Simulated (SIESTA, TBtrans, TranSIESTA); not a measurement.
# Transport through V chain with one bond drawn out by 0.3 Å, first of a series, part 4 of 4

How does the conductance change along a series of junctions, the first being V chain with one bond drawn out by 0.3 Å? The current runs along the third cell vector; the first and last atoms are layers of the leads.

SIESTA 5.4.2, TranSIESTA 5.4.2 and TBtrans 5.4.2; PBEsol, numerical atomic orbitals (DZP), PseudoDojo norm-conserving files converted to PSML; Green functions with half-infinite leads (the session's first sound run).

So far, conductance (G₀): step 4 (T(E) at 0 V, case stretch 0.3 Å) 2.42; step 6 (another cell, case stretch 0.7 Å) 1.23; step 8 (another cell, case stretch 1.2 Å) 0.962; step 10 (another cell, case stretch 1.8 Å) 0.916; step 12 (another cell, case stretch 2.5 Å) 0.644.

### 14. T(E) at 0 V, case stretch 3.2 Å

This step: PBEsol, numerical atomic orbitals (DZP), PseudoDojo norm-conserving files converted to PSML; open system by non-equilibrium Green functions (TBtrans 5.4.2).

Contents of TBT.fdf:

```
TS.Voltage 0 eV
%block TBT.k
  1 0 0 0.0
  0 1 0 0.0
  0 0 1 0.0
%endblock TBT.k
%block TBT.Contour.line
  from -2.0125 eV to 2.0125 eV
  delta 0.025 eV
  method mid-rule
%endblock TBT.Contour.line
TBT.T.Bulk true
TBT.DOS.Gf true
TBT.T.Eig 3
TBT.Elecs.Eta 0.0001 eV
TBT.DOS.A true
TBT.Current.Orb true
%include DEV.fdf
```

Launch:

```sh
$ OMP_NUM_THREADS=1 mpirun -n 4 tbtrans TBT.fdf > s5.tbt0.out
```

The log of the run:

```text
[set-up: chosen lines alone; mixer, timer, moment and ruler lines and repeats of a warning are left out throughout]
                           *  WELCOME TO TBtrans  *
reinit: Reading from file TBT.fdf
reinit: System Label: DEV
tbt: Number of transport k-points = 1
tbt: Electronic temperature (reference)             =  300.0000 K
tbt: No applied bias
tbt:           >> Electrodes <<
tbt: >> Left
tbt:   Chemical shift                               =    0.000000 eV
tbt:   Electronic temperature                       =  300.000000 K
[...]
Left principal cell is perfect!
 Right principal cell is perfect!
Region (4): [A]-device
  [ 5 -- 8 ]
  [ 1 -- 4 ]
  [ 5 -- 6 ]
  [ 9 -- 12 ]
  [ 7 -- 8 ]
Region (3): [TRI] device region
tbt: [memory] sum of electrode and sparse: 1.014 MB
tbt: Estimated file size of DEV.TBT_UP.nc: 2.191 MB
[...]
Currents (ensure entire Fermi function window):
Left -> Right, V [V] / I [A]:  0.00000     V /  0.00000     A
Left -> Right, V [V] / P [W]:  0.00000     V /  0.00000     W
[...]
tbt: Estimated file size of DEV.TBT_DN.nc: 2.191 MB
[...]
Currents (ensure entire Fermi function window):
Left -> Right, V [V] / I [A]:  0.00000     V /  0.00000     A
Left -> Right, V [V] / P [W]:  0.00000     V /  0.00000     W
```

Elapsed: 7.5 s, on 4 MPI ranks of Arm Neoverse N1, shared host; peak memory 0.21 GiB.

Each spin. The transmission by energy, zero at the Fermi level:

| energy (eV) | up | down |
| --- | --- | --- |
| -2.000 | 0.0429 | 0.00145 |
| -1.800 | 0.0541 | 0.00219 |
| -1.600 | 0.0620 | 0.00346 |
| -1.400 | 0.0673 | 0.00569 |
| -1.200 | 0.0726 | 0.00967 |
| -1.000 | 0.0823 | 0.0169 |
| -0.800 | 0.0975 | 0.0255 |
| -0.600 | 0.118 | 0.0450 |
| -0.400 | 0.145 | 0.0780 |
| -0.200 | 0.178 | 0.128 |
| 0.000 | 0.218 | 0.193 |
| 0.200 | 0.263 | 0.260 |
| 0.400 | 0.312 | 0.317 |
| 0.600 | 0.361 | 0.355 |
| 0.800 | 0.408 | 0.374 |
| 1.000 | 0.448 | 0.380 |
| 1.200 | 0.477 | 0.379 |
| 1.400 | 0.493 | 0.376 |
| 1.500 | 0.495 | 0.375 |
| 1.600 | 0.493 | 0.374 |
| 1.800 | 0.474 | 0.376 |
| 2.000 | 0.426 | 0.381 |

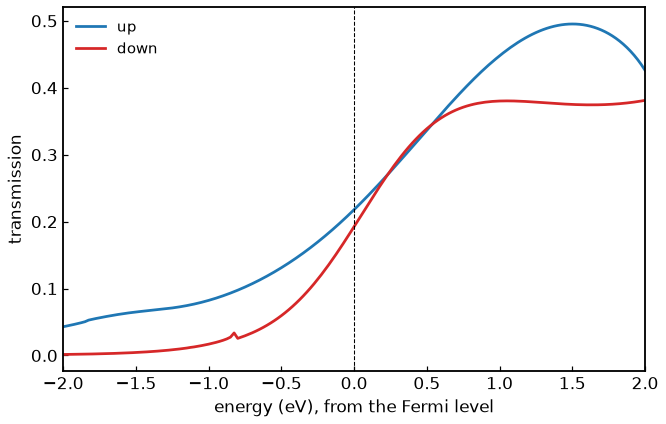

Transmission, plotted against energy.

The conductance is 0.205 G0, 0.085 times that of the case stretch 0.3 Å. The largest eigenchannels at the Fermi level pass 0.22 and 0.19.

### 15. Comparing the runs

The runs compared:

| case | conductance (G₀) | thermopower (μV/K) |
| --- | --- | --- |
| stretch 0.3 Å | 2.420 | 1.963 |
| stretch 0.7 Å | 1.235 | 0.9799 |
| stretch 1.2 Å | 0.9621 | 0.01548 |
| stretch 1.8 Å | 0.9157 | -1.118 |
| stretch 2.5 Å | 0.6442 | -5.645 |
| stretch 3.2 Å | 0.2053 | -9.860 |

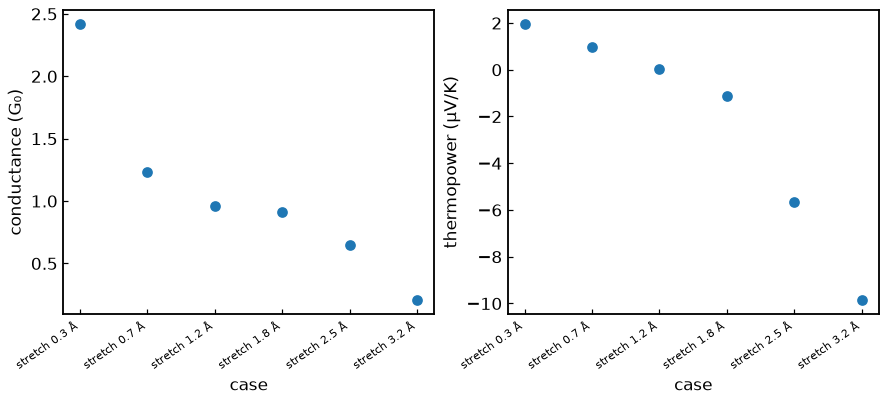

The series as plots.

The runs together, line up. Transmission, up against energy, zero at the Fermi level:

| energy (eV) | stretch 0.3 Å | stretch 0.7 Å | stretch 1.2 Å | stretch 1.8 Å | stretch 2.5 Å | stretch 3.2 Å |
| --- | --- | --- | --- | --- | --- | --- |
| -2.000 | 1.24 | 0.998 | 0.808 | 0.409 | 0.154 | 0.0429 |
| -1.500 | 3.94 | 2.48 | 0.898 | 0.445 | 0.200 | 0.0649 |
| -1.425 | 3.97 | 2.56 | 0.936 | 0.447 | 0.206 | 0.0667 |
| -1.375 | 3.98 | 2.55 | 0.954 | 0.450 | 0.210 | 0.0678 |
| -1.000 | 3.61 | 1.98 | 0.959 | 0.514 | 0.256 | 0.0823 |
| -0.500 | 4.85 | 2.08 | 1.02 | 0.665 | 0.380 | 0.131 |
| 0.000 | 3.57 | 1.59 | 1.05 | 0.836 | 0.566 | 0.218 |
| 0.500 | 3.53 | 1.77 | 1.11 | 0.969 | 0.761 | 0.337 |
| 0.850 | 3.16 | 2.50 | 1.17 | 1.01 | 0.860 | 0.419 |
| 0.875 | 3.09 | 2.54 | 1.17 | 1.01 | 0.865 | 0.424 |
| 0.900 | 3.02 | 2.56 | 1.16 | 1.01 | 0.870 | 0.429 |
| 1.000 | 1.31 | 1.02 | 0.981 | 1.000 | 0.887 | 0.448 |
| 1.500 | 1.26 | 0.973 | 0.944 | 0.994 | 0.929 | 0.495 |
| 2.000 | 1.20 | 0.968 | 0.960 | 1.000 | 0.883 | 0.426 |

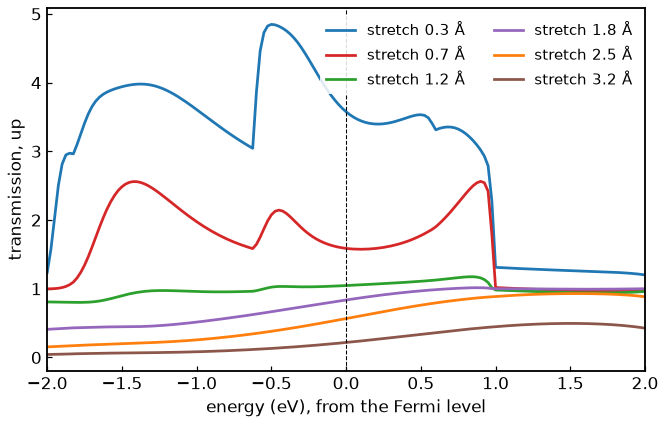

Transmission, up against energy.

### 16. The series

This step: conductance over a series of junctions (SIESTA post-processed).

The members are gathered to read the trend.

Conductance against stretch:

| stretch (Å) | conductance (G0 = 2e²/h, a cell) |
| --- | --- |
| 0.30 | 2.42 |
| 0.70 | 1.23 |
| 1.20 | 0.962 |
| 1.80 | 0.916 |
| 2.50 | 0.644 |
| 3.20 | 0.205 |

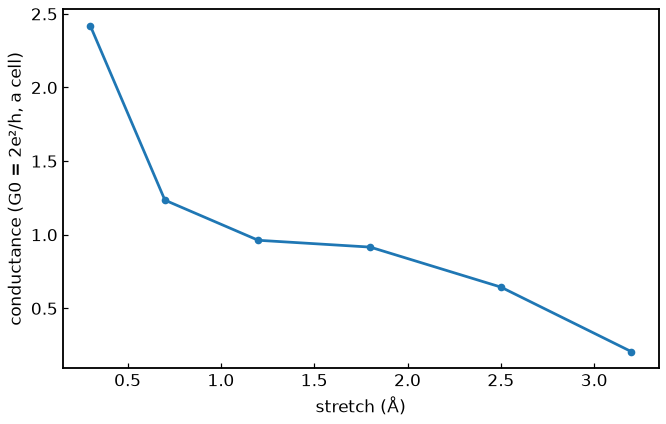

Conductance, plotted against stretch.

Table of thermopower by stretch:

| stretch (Å) | thermopower (μV/K) |
| --- | --- |
| 0.30 | 1.96 |
| 0.70 | 0.980 |
| 1.20 | 0.0155 |
| 1.80 | -1.12 |
| 2.50 | -5.65 |
| 3.20 | -9.86 |

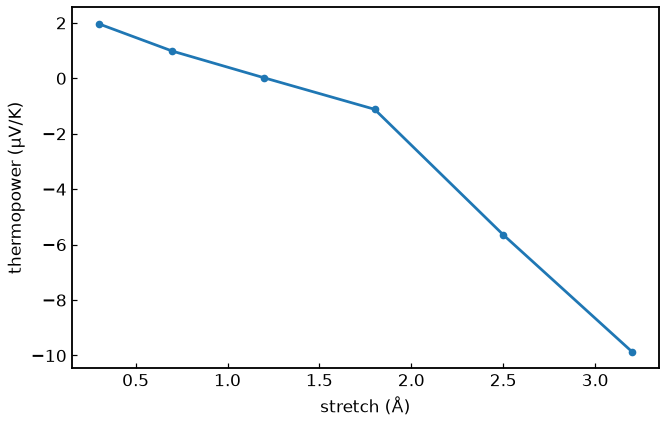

Thermopower, plotted against stretch.

### 17. Outcome

```
conductance, stretch 0.3 Å : 2.42 G₀
conductance, stretch 3.2 Å : 0.205 G₀
```

What this shows: The conductance goes from 2.42 to 0.205 G0 as the stretch goes from 0.3 to 3.2 Å, falling at every step. In the case stretch 0.3 Å the junction passes 48 % of what the lead's channels allow. Its spin polarisation (up − down)/(up + down) at the Fermi level is 48 %, and it runs from 46 to 51 % within 0.08 eV. The geometry stands as built, unrelaxed; at zero bias the first case bears forces up to 1.8 eV/Å on atoms away from the electrode layers. The leads are evenly spaced chains of single atoms, an idealisation: real ones can dimerise or buckle. Of the session's 22 records, 8 are not shown: repeated electrode runs and relaxations, cycles of the same form as earlier ones, some side tests of settings, or summaries that rest on unsound runs.

[Logs are printed without paths, hosts, clocks, repeated set-up lines and the standing remarks that a program may print on its own settings, such as how far it seeks lower states.]

[Hosts, paths, dates, database ids (printed as entryN), source tags and the programs' standing remarks are cut or masked in the printed files.]

[The hand estimate by Mott's formula is printed only where it lies within 25 % of the full integral.]
